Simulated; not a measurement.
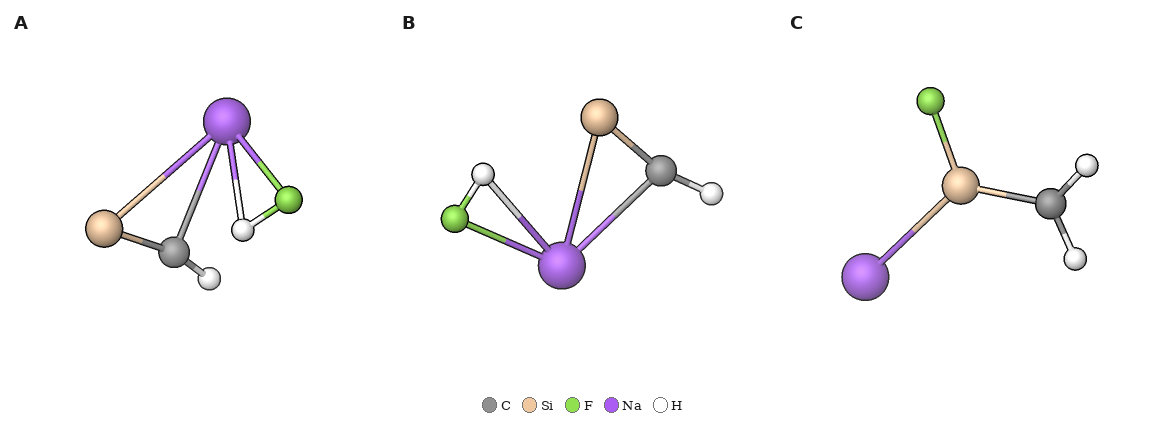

3 stationary structures of one formula. Geometries: PBE0-D4/def2-TZVP. Electronic energies: PBE0-D4/def2-TZVP, without zero-point energy. No frequency run is at hand to confirm each as a minimum.

Question: Which is lowest in energy, and by how much?

Answer: C is lowest (Cs); A lies 164.5 kJ/mol above it (C1), B lies 190.9 kJ/mol above it (Cs).

Time and hardware: 3 timed runs behind this (inputs of 6 atoms) needed 21 to 39 s of wall time each, on 2 threads of Arm Neoverse V1. The hosts were shared, so the times are rough. The program was a development build.
